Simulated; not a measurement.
AlGeH3ClF: several calculations on one system

**1. Relaxation**

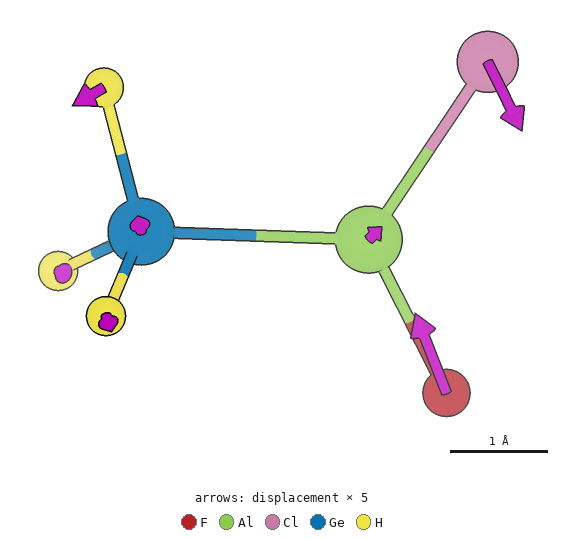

A relaxation of AlGeH₃ClF. The starting structure is drawn; purple arrows show the displacements, magnified 5 times. The two geometries are superimposed by the best rigid fit.

A ball-and-stick model, seen at a tilt.

The run was meant to prepare an end point of a later path (hydrogen shift) calculation, from a guessed geometry; whether the relaxed structure still is that end point isn't judged here.

The calculation used RKS r2SCANh/def2-SVP.

The input:
```yaml
crystal:
  periodic: [false, false, false]
  atoms:
    - { symbol: F, position_ang: [1.789, -0.5055, 2.0826] }
    - { symbol: Al, position_ang: [0.6714, -0.9149, 0.6899] }
    - { symbol: Cl, position_ang: [0.4358, -3.0305, 0.0857] }
    - { symbol: Ge, position_ang: [-0.4675, 0.8277, -0.5317] }
    - { symbol: H, position_ang: [0.4686, 1.8122, -1.1633] }
    - { symbol: H, position_ang: [-1.4872, 1.582, 0.444] }
    - { symbol: H, position_ang: [-1.3488, 0.161, -1.6529] }
basis:
  gaussian: { orbitals: def2-SVP }
hamiltonian:
  xc: r2scanh
relax:
  f_tol: 0.02
  max_steps: 50
```

Run as
```bash
dft run input.yaml --threads 2 --pin off --max-ram 3072MiB --backend cpu --events-out ev --progress --plain --runs-dir out
```

Question: What happened in the run?

Answer: Over 6 geometry steps the energy falls by 0.535 eV. The largest force component goes from 2.6 to 0.011 eV/Å. The atom that moves furthest after the best rigid fit is F1 (0.19 Å). Largest moves by element: F 0.19 Å, Cl 0.17 Å, H 0.08 Å, Ge 0.05 Å, Al 0.04 Å. Near-neighbour distances that change, for instance: F1–Al2 1.832 → 1.660 Å, Al2–Cl3 2.213 → 2.094 Å, Ge4–H6 1.600 → 1.535 Å, Ge4–H7 1.574 → 1.533 Å. Among the angles between lasting bonds that change: Cl3–Al2–Ge4 120.1° → 124.2°, F1–Al2–Cl3 119.1° → 115.9°, Al2–Ge4–H7 108.6° → 111.7°. The run took 35 s on 2 threads of Arm Neoverse V1, with other jobs on the host, peak memory 0.24 GiB.

**2. Relaxation**

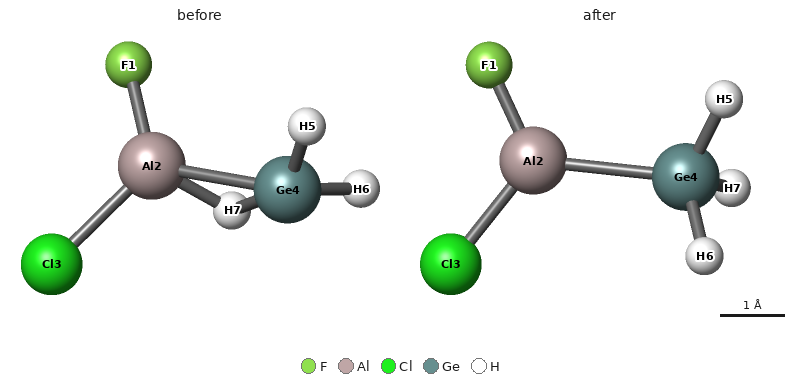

The structure of AlGeH3ClF before (left) and after (right) a relaxation, at one scale.

The picture is a ball-and-stick view, seen from a free direction.

The run was meant to prepare an end point of a later path (hydrogen shift) calculation, from a guessed geometry; whether the relaxed structure still is that end point isn't judged here.

The calculation used an electronic-structure code, RKS r2SCANh/def2-SVP. (no spin polarisation; force threshold 0.02 eV/Å; at most 50 steps)

> Summarise the run.

The largest move after the best rigid fit is that of H6, 1.92 Å. By element the largest moves are H 1.92 Å, F 1.00 Å, Ge 0.65 Å, Al 0.31 Å, Cl 0.22 Å. Near-neighbour distances that change, for instance: Al2–H7 1.540 → 3.297 Å, Ge4–H7 1.852 → 1.536 Å, F1–Al2 1.832 → 1.660 Å, Al2–Cl3 2.213 → 2.095 Å. Bonds break, among them: Al2–H7 (1.54 → 3.30 Å). Among the angles between lasting bonds that change: Al2–Ge4–H7 39.6° → 110.0°, H5–Ge4–H7 146.6° → 107.8°, H6–Ge4–H7 75.2° → 107.5°. After 18 accepted moves (19 points after the start) the energy has fallen by 379.2 kJ/mol. Largest force component: 3.1 eV/Å at the start, 0.017 eV/Å at the end. The line search rejected the trial step at point 17 of the run, counted from 0.

**3. Path**

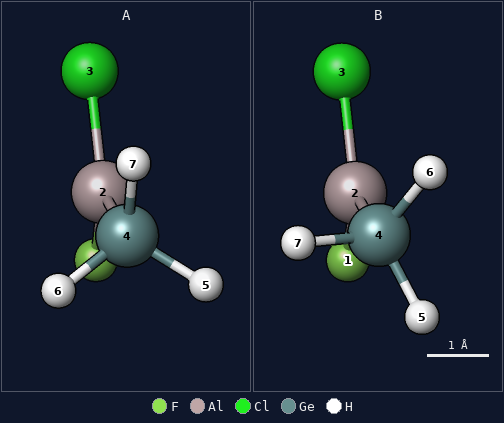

The two relaxed end points of a path for AlGeH3ClF. Style: ball-and-stick. Shown from a free direction.

Computed with RKS r2SCANh/def2-SVP.

Run with 5 movable images; climbing image; force threshold 0.05 eV/Å; iteration limit 60.

Start:
```xyz
7

F     1.6877   -0.5598    1.9354
Al    0.6805   -0.9526    0.6751
Cl    0.5297   -2.9930    0.2275
Ge   -0.5111    0.8057   -0.5242
H     0.4749    1.8215   -1.1177
H    -1.4413    1.5739    0.4253
H    -1.3591    0.2362   -1.6671
```

End:
```xyz
7

F     1.6954   -0.5781    1.9580
Al    0.6907   -0.9391    0.6866
Cl    0.5024   -2.9711    0.2140
Ge   -0.4957    0.8144   -0.5262
H     0.2293    2.1623   -0.4319
H    -0.6574    0.4465   -2.0062
H    -1.9034    0.9971    0.0600
```

Predict the minimum-energy path and its barrier.

The barrier is about 1.28 eV in both directions, with image 2 at the top; the ends have nearly the same energy. No bond forms or breaks between the ends. Among the angles between lasting bonds that change up to the highest image: Al2–Ge4–H7 111.7° → 44.3°, Al2–Ge4–H5 110.7° → 67.3°. The band converged in 56 iterations. The largest component of the band force went from 52 to 0.031 eV/Å. The climbing image converged on the top of the path. Its vibrational analysis gives one imaginary mode (433i cm⁻¹), as a transition state must have.

Energies of the converged images:

```csv
image,path (Å),E (eV)
0,0.00,0.000
1,2.44,0.000
2,4.89,1.279
3,6.97,0.422
4,9.06,0.411
5,11.14,0.000
6,13.23,-0.001
```

The geometry at the top of the path:

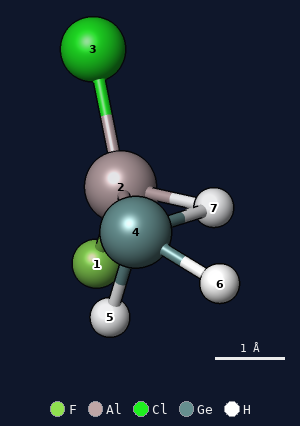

The run took 20 min on 2 threads of Arm Neoverse V1, with other jobs on the host, peak memory 0.25 GiB.
